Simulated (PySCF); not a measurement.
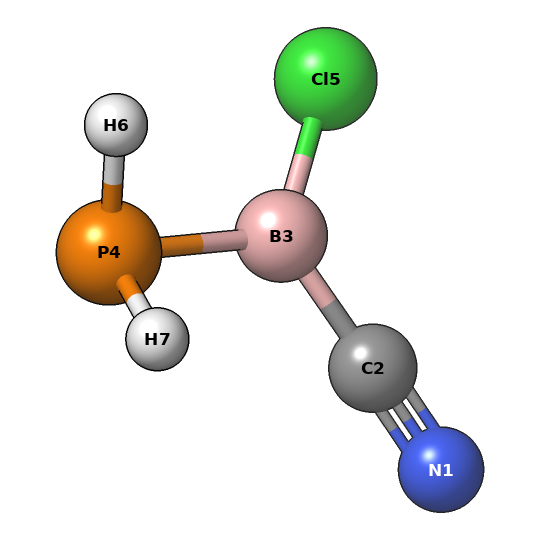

Computed geometry: GFN2-xTB optimisation. No frequency run is at hand to confirm it as a minimum. Method: B3LYP/pcJ-1 indirect spin-spin coupling, non-relativistic, gas phase (PySCF 2.14.0). Isotopes: 11B, 13C, 1H, 15N, 31P.

Give the spin–spin coupling constants of these pairs, with the number of bonds between them: N1/C2, C2/B3, B3/P4, P4/H6, P4/H7, N1/B3, C2/P4, B3/H7, B3/H6, H6/H7, C2/H6, C2/H7.

```json
{"pair": "N1, C2", "bonds apart": "1", "J (Hz)": "−19.3"}
{"pair": "C2, B3", "bonds apart": "1", "J (Hz)": "102.1"}
{"pair": "B3, P4", "bonds apart": "1", "J (Hz)": "59.1"}
{"pair": "P4, H6", "bonds apart": "1", "J (Hz)": "250.2"}
{"pair": "P4, H7", "bonds apart": "1", "J (Hz)": "252.7"}
{"pair": "N1, B3", "bonds apart": "2", "J (Hz)": "−1.3"}
{"pair": "C2, P4", "bonds apart": "2", "J (Hz)": "13.8"}
{"pair": "B3, H7", "bonds apart": "2", "J (Hz)": "−2.4"}
{"pair": "B3, H6", "bonds apart": "2", "J (Hz)": "−4.2"}
{"pair": "H6, H7", "bonds apart": "2", "J (Hz)": "−6.7"}
{"pair": "C2, H6", "bonds apart": "3", "J (Hz)": "3.7"}
{"pair": "C2, H7", "bonds apart": "3", "J (Hz)": "0.7"}
```

The geometry is semi-empirical. Around B, P such bond lengths and angles can be off by a tenth of an ångström or more and by several degrees, and values that hang on the shape move with them.

Time and hardware: the B3LYP/pcJ-1 indirect spin-spin coupling run behind this (7 atoms in its input) took 30 s of wall time on one thread of Arm Neoverse N1, with a peak memory of 0.71 GiB. The host was shared with other jobs.
